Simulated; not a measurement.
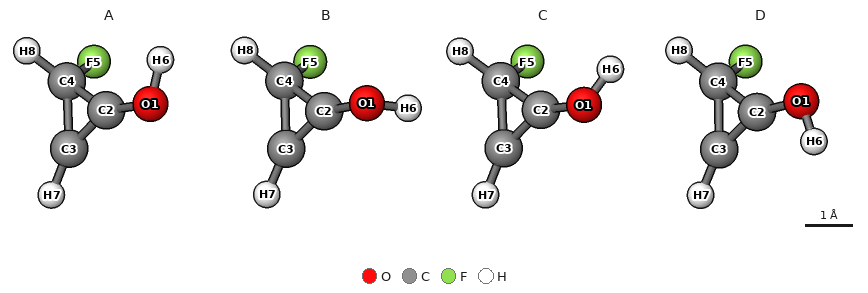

4 geometries from a converged minimum-energy path of C$_{3}$H$_{3}$FO, shuffled. Style: ball-and-stick. Shown from a free direction.

Computed with RKS PBE-D4/cc-pVDZ. Settings: 5 movable images; climbing image; force threshold 0.03 eV/Å; iteration limit 56; starting path by image-dependent pair potential.

Which of them lies highest in energy?

B. In order along the path, whose images run from 0 to 6: A (image 0, 0.000 eV), C (image 1, +0.067 eV), B (image 3, +0.294 eV), D (image 6, 0.000 eV). The motion is a rotation about the O1–C2 bond by about 180°. No bond forms or breaks between the ends. Among the angles between lasting bonds that change up to the highest image: O1–C2–C4 148.6° → 146.2°.

Timing: of two timed runs behind this, the shorter needed 92 s of wall time and the longer 1.9 min, on one thread of Intel Xeon Platinum 8259CL (Skylake/Cascade Lake). The hosts were shared with other jobs. The program was a development build.
